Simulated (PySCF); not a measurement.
# What a change does: NMR shielding calculation on C6H5Cl

System: C6H5Cl (chlorobenzene), SMILES Clc1ccccc1.
Method of run A: GIAO PBE0/pcSseg-2 NMR shielding, non-relativistic, gas phase (PySCF 2.14.0).

The geometry comes from this level: PBE0-D3(BJ)/def2-SVP. Text and figures count atoms from 1; the logs count them from 0 in places.

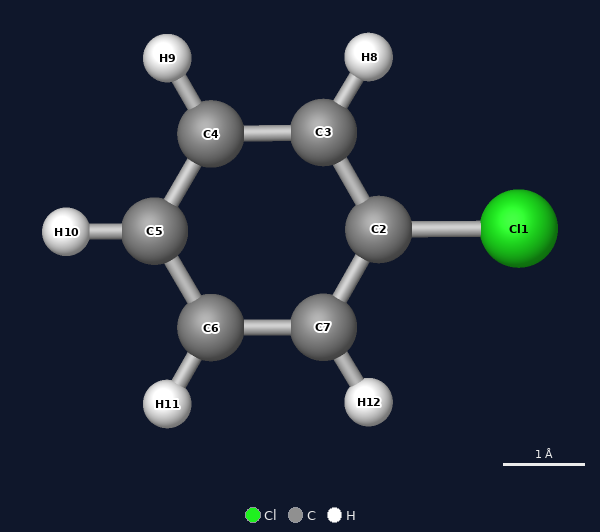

Figure 1. The structure (ball-and-stick view, seen at a tilt; atoms are numbered from 1 in the order of the input). Bond lengths as drawn: C–C 1.39 Å, C–Cl 1.73 Å and C–H 1.09 Å.

## Input, run A
```
{"job": {"kind": "nmr", "xc": "PBE0", "basis": "pcSseg-2", "pop": true}, "charge": 0, "multiplicity": 1}
Cl     3.523260     0.306600    -0.005891
C      1.794390     0.178513    -0.002456
C      1.019564     1.337704     0.013001
C     -0.369330     1.226288     0.015568
C     -0.977481    -0.028306     0.002916
C     -0.190180    -1.178966    -0.012439
C      1.199902    -1.082674    -0.015179
H      1.508146     2.313282     0.022758
H     -0.979682     2.132405     0.027532
H     -2.066569    -0.109394     0.004947
H     -0.659618    -2.165526    -0.022401
H      1.827500    -1.975196    -0.027055
```

The first line tells a small driver script what to run in PySCF; the rest is the geometry in Å.

Hardware: 1 CPU thread, shared host.

## Output (run A)
```
coarse grid: 11240 points
cycle   1  E = -691.4833588185  dE =  1.103e+00  |g| = 3.561e-01  |ddm| = 2.657e+00
cycle   2  E = -691.4707303678  dE =  1.263e-02  |g| = 4.261e-01  |ddm| = 7.770e-01
cycle   3  E = -691.5136643050  dE = -4.293e-02  |g| = 9.207e-02  |ddm| = 3.885e-01
cycle   4  E = -691.5156283901  dE = -1.964e-03  |g| = 4.363e-02  |ddm| = 1.226e-01
cycle   5  E = -691.5161132358  dE = -4.848e-04  |g| = 1.008e-02  |ddm| = 4.558e-02
cycle   6  E = -691.5161372793  dE = -2.404e-05  |g| = 1.933e-03  |ddm| = 1.989e-02
cycle   7  E = -691.5161378952  dE = -6.159e-07  |g| = 3.601e-04  |ddm| = 1.847e-03
final grid: 105856 points
cycle   8  E = -691.5216162909  dE = -8.885e-05  |g| = 7.192e-03  |ddm| = 6.792e-02
cycle   9  E = -691.5216126777  dE =  3.613e-06  |g| = 7.647e-03  |ddm| = 1.341e-02
cycle  10  E = -691.5216275794  dE = -1.490e-05  |g| = 1.347e-03  |ddm| = 8.735e-03
cycle  11  E = -691.5216278969  dE = -3.175e-07  |g| = 4.052e-04  |ddm| = 2.426e-03
cycle  12  E = -691.5216279309  dE = -3.403e-08  |g| = 1.520e-04  |ddm| = 4.718e-04
cycle  13  E = -691.5216279371  dE = -6.143e-09  |g| = 3.422e-05  |ddm| = 1.721e-04
cycle  14  E = -691.5216279374  dE = -2.944e-10  |g| = 8.128e-06  |ddm| = 3.318e-05
converged SCF energy = -691.5216279374

GIAO shielding tensors (ppm)
atom      isotropic    diamagn.    paramagn.     s11        s22        s33       span
  0 Cl     698.767    1145.020    -446.253    524.982    565.657   1005.661    480.679
  1 C       33.062     250.881    -217.819    -70.412     47.298    122.300    192.712
  2 C       45.092     253.904    -208.812    -57.968     38.168    155.078    213.045
  3 C       45.120     254.051    -208.931    -67.721     31.833    171.249    238.969
  4 C       48.959     253.855    -204.896    -64.081     34.201    176.757    240.837
  5 C       45.092     254.124    -209.032    -67.786     31.836    171.227    239.013
  6 C       45.066     253.987    -208.921    -57.997     38.164    155.030    213.026
  7 H       23.665      30.061      -6.396     19.794     22.380     28.822      9.028
  8 H       23.727      31.064      -7.337     20.493     23.679     27.008      6.514
  9 H       23.850      31.548      -7.698     20.844     23.843     26.863      6.019
 10 H       23.725      31.230      -7.505     20.495     23.675     27.005      6.510
 11 H       23.665      30.214      -6.549     19.790     22.380     28.825      9.036
```

For run B the input was changed thus:
```diff
-"basis": "pcSseg-2"
+"basis": "pcSseg-0"
```

Predict how the results change.

The total energy of run B is 713.1 kcal/mol higher, which measures the change of settings and not a stability. The HOMO goes from −7.17 to −7.33 eV. The LUMO goes from −0.65 to −0.52 eV. The dipole moment goes from 1.72 to 1.99 D. Of all shieldings, the largest change is that of Cl1, by +47.1 ppm. The number of SCF iterations is the same. The basis functions go from 329 to 77.

## Output (run B)
```
coarse grid: 11240 points
cycle   1  E = -690.3458827731  dE =  1.043e+00  |g| = 2.729e-01  |ddm| = 4.063e+00
cycle   2  E = -690.3322617839  dE =  1.362e-02  |g| = 3.732e-01  |ddm| = 1.166e+00
cycle   3  E = -690.3670794867  dE = -3.482e-02  |g| = 5.620e-02  |ddm| = 5.366e-01
cycle   4  E = -690.3678576415  dE = -7.782e-04  |g| = 2.526e-02  |ddm| = 1.101e-01
cycle   5  E = -690.3680232732  dE = -1.656e-04  |g| = 7.919e-03  |ddm| = 3.784e-02
cycle   6  E = -690.3680390766  dE = -1.580e-05  |g| = 4.839e-04  |ddm| = 9.198e-03
cycle   7  E = -690.3680391356  dE = -5.904e-08  |g| = 3.004e-04  |ddm| = 2.219e-03
final grid: 105856 points
cycle   8  E = -690.3851829660  dE = -1.878e-05  |g| = 4.070e-03  |ddm| = 2.030e-02
cycle   9  E = -690.3851831885  dE = -2.225e-07  |g| = 3.960e-03  |ddm| = 1.061e-02
cycle  10  E = -690.3851875200  dE = -4.332e-06  |g| = 4.201e-04  |ddm| = 6.138e-03
cycle  11  E = -690.3851875605  dE = -4.050e-08  |g| = 1.097e-04  |ddm| = 7.371e-04
cycle  12  E = -690.3851875628  dE = -2.233e-09  |g| = 6.303e-05  |ddm| = 2.320e-04
cycle  13  E = -690.3851875639  dE = -1.163e-09  |g| = 9.028e-06  |ddm| = 9.820e-05
cycle  14  E = -690.3851875640  dE = -2.251e-11  |g| = 3.052e-06  |ddm| = 1.330e-05
converged SCF energy = -690.3851875640

GIAO shielding tensors (ppm)
atom      isotropic    diamagn.    paramagn.     s11        s22        s33       span
  0 Cl     745.818    1142.355    -396.537    591.578    652.797    993.078    401.500
  1 C       41.869     275.253    -233.384    -59.652     50.466    134.793    194.445
  2 C       54.423     258.724    -204.300    -45.249     41.318    167.201    212.449
  3 C       53.877     260.142    -206.265    -56.338     33.682    184.286    240.624
  4 C       56.829     260.069    -203.240    -54.487     35.649    189.326    243.814
  5 C       53.850     260.063    -206.212    -56.400     33.687    184.264    240.664
  6 C       54.398     258.660    -204.262    -45.277     41.317    167.153    212.429
  7 H       25.675      29.439      -3.764     21.903     25.509     29.612      7.709
  8 H       25.547      29.811      -4.265     22.724     26.391     27.524      4.800
  9 H       25.655      30.342      -4.687     23.103     26.558     27.304      4.201
 10 H       25.545      29.929      -4.383     22.727     26.389     27.521      4.794
 11 H       25.674      29.501      -3.827     21.898     25.510     29.613      7.715
```

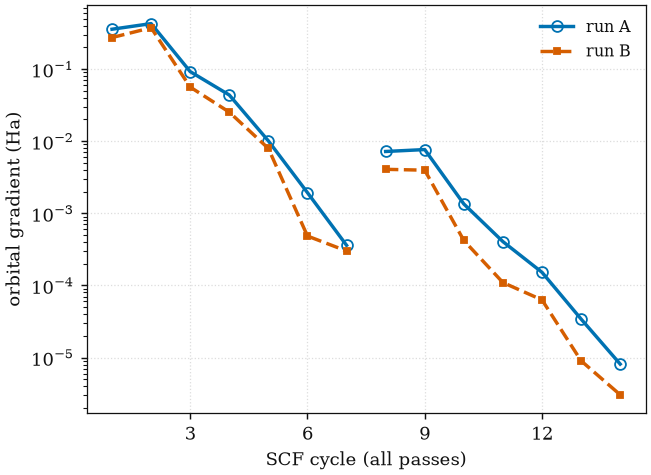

Figure 2. Convergence of the two runs: orbital gradient against the SCF cycle. A break in a curve parts two SCF passes (coarse and final grid). Run A takes 14 cycles in all, and run B takes 14.

## The two runs side by side

```csv
quantity,run A,run B
outcome,converged,converged
total energy (hartree),−691.521628,−690.385188
HOMO (eV),−7.17,−7.33
LUMO (eV),−0.65,−0.52
dipole moment (D),1.72,1.99
shielding of Cl1 (ppm),698.8,745.8
shielding of C2 (ppm),33.1,41.9
shielding of C3 (ppm),45.1,54.4
shielding of C4 (ppm),45.1,53.9
shielding of C5 (ppm),49.0,56.8
shielding of C6 (ppm),45.1,53.9
shielding of C7 (ppm),45.1,54.4
SCF iterations,14,14
basis functions,329,77
wall time (shared host),55 s,6.5 s
```
